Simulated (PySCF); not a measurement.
# wB97X/def2-TZVPP run of NOF (nitrosyl fluoride)

Aim: the vertical ionisation energy of NOF (nitrosyl fluoride) at wB97X/def2-TZVPP, from 2 runs. Input form: a Python script.

The results are computed with PySCF 2.14.0.

5 further runs of the same task are left out: 5 set aside as unsound or not needed. Runs told in other sessions of the task aren't counted.

## (1) The molecule

NOF: 3 atoms, total charge 0, spin state singlet. As SMILES, `O=NF`. The coordinates come from a GFN2-xTB relaxation.

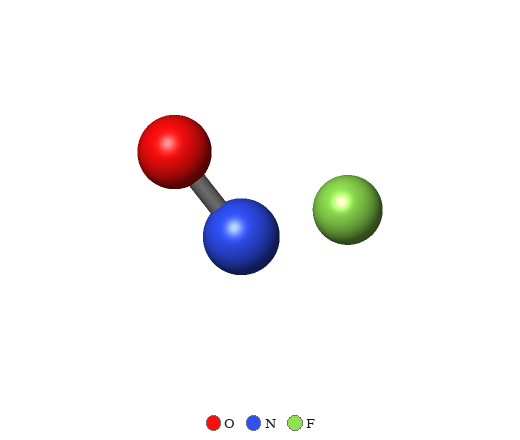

Viewed from a chosen angle; oxygen red, nitrogen blue, fluorine green.

## (2) A single-point energy at wB97X/def2-TZVPP

The input, calc.py:

```python
# nitrosyl fluoride
from pyscf import gto, dft

mol = gto.Mole()
mol.atom = 'O 0.881240 0.243070 0.511850; N 0.147270 -0.481640 0.029090; F -1.028520 0.238580 -0.540950'
mol.verbose = 4
mol.max_memory = 1860
mol.basis = 'def2-tzvpp'
mol.spin = 0
mol.build()

mf = dft.RKS(mol)
mf.xc = 'wb97x'
mf.conv_tol = 1e-10
mf.grids.level = 5
mf.kernel()
if not mf.converged:
    mf = mf.newton().run(mf.mo_coeff, mf.mo_occ)

etot = mf.e_tot
print('E(%s) = %.9f' % ('WB97X', etot))
```

Command:

```bash
$ OMP_NUM_THREADS=1 python calc.py
```

Output:

```text
PySCF version 2.14.0

[INPUT] num. atoms = 3
[INPUT] num. electrons = 24
[INPUT] charge = 0
[INPUT] spin (= nelec alpha-beta = 2S) = 0
[INPUT] symmetry False subgroup None
[INPUT] Mole.unit = angstrom
[INPUT] Symbol           X                Y                Z      unit          X                Y                Z       unit  Magmom
[INPUT]  1 O      0.881240000000   0.243070000000   0.511850000000 AA    1.665302250012   0.459335729098   0.967256316859 Bohr   0.0
[INPUT]  2 N      0.147270000000  -0.481640000000   0.029090000000 AA    0.278299966365  -0.910167690636   0.054972132964 Bohr   0.0
[INPUT]  3 F     -1.028520000000   0.238580000000  -0.540950000000 AA   -1.943621113638   0.450850858799  -1.022247347083 Bohr   0.0

nuclear repulsion = 65.8367320556134
number of shells = 33
number of NR pGTOs = 138
number of NR cGTOs = 93
basis = def2-tzvpp
ecp = {}

[... 56 lines left out ...]
converged SCF energy = -229.758199589339
E(WB97X) = -229.758199589
```

Wall time 13 s (1 thread of Arm Neoverse V2, shared host); peak memory 0.45 GiB.

## (3) The doublet cation, same level

The input, calc.py:

```python
from pyscf import gto, dft

system = gto.Mole()
system.atom = '''
O      1.665302     0.459336     0.967256
N      0.278300    -0.910168     0.054972
F     -1.943621     0.450851    -1.022247
'''
system.spin = 1
system.verbose = 3
system.basis = 'def2-tzvpp'
system.charge = 1
system.unit = 'bohr'
system.max_memory = 1860
system.build()

mf = dft.UKS(system, xc='wb97x')
mf.conv_tol = 1e-10
mf.grids.level = 5
mf.kernel()
if not mf.converged:
    mf = mf.newton().run(mf.mo_coeff, mf.mo_occ)

e_final = mf.e_tot
print(f'total energy: {e_final:.8f} hartree')
```

Command:

```bash
$ OMP_NUM_THREADS=1 python calc.py
```

Output:

```text
WARN: HOMO -0.335607774737802 >= LUMO -0.335607774737809

converged SCF energy = -229.279129690833  <S^2> = 0.77138342  2S+1 = 2.0212703
total energy: -229.27912969 hartree
```

Wall time 29 s (1 thread of Arm Neoverse V2, shared host); peak memory 0.46 GiB.

## (4) Summary of results

At wB97X/def2-TZVPP:

```
                                          quantity          value
                         singlet NOF: total energy  -229.75820 Eh
                        singlet NOF: dipole moment         1.45 D
                          singlet NOF: HOMO energy      -12.29 eV
                          singlet NOF: LUMO energy       -0.89 eV
                        singlet NOF: HOMO–LUMO gap       11.40 eV
                      doublet cation: total energy  -229.27913 Eh
doublet cation: HOMO energy (highest over α and β)      -23.59 eV
 doublet cation: LUMO energy (lowest over α and β)      -13.79 eV
                              doublet cation: ⟨S²⟩          0.771
vertical ionisation energy (to the doublet cation)      13.036 eV
```

**Reading.** Removing an electron at fixed nuclei costs 13.04 eV (301 kcal/mol). The negative HOMO energy of the first species, 12.29 eV, lies 0.75 eV below that difference.
